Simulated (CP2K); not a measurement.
# N 1s spectrum of s-triazine

The N K edge of one free molecule of s-triazine (C₃H₃N₃), computed by linear-response time-dependent DFT in CP2K (PBE with 45 % exact exchange, aug-cc-pVDZ basis) at a relaxed geometry; the core level is corrected by the GW2X method. Each line is drawn as a Gaussian of 0.4 eV full width. The dashed line marks the ionisation threshold.

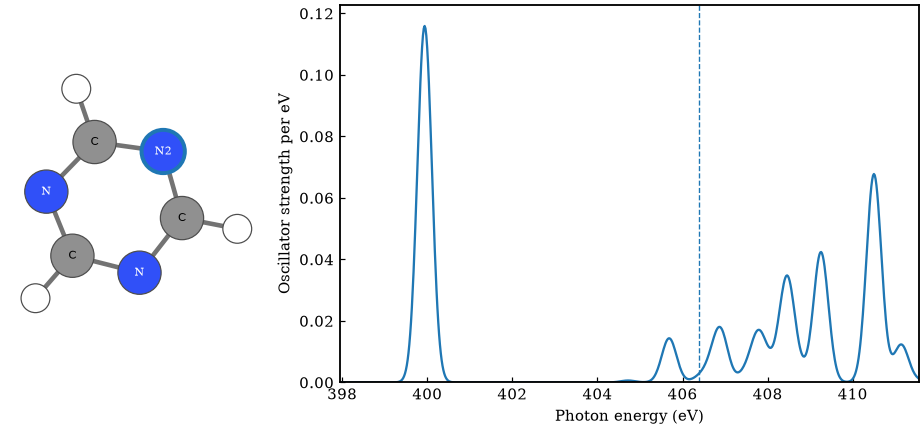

The first maximum lies at 399.9 eV, 6.4 eV below the threshold at 406.4 eV. N2 stands for three atoms with the same bonds; the curves are for one atom. N 1s lines computed in this way usually lie within about 1 eV of measured ones; vibrations are left out. Lines above the threshold stand for a continuum and depend on the basis set.

The run (CP2K, core-level spectrum, PBEh(45%), all-electron, C3H3N3, 9 atoms, basis aug-cc-pVDZ) took 14 s on 4 threads of Arm Neoverse V2, shared host.
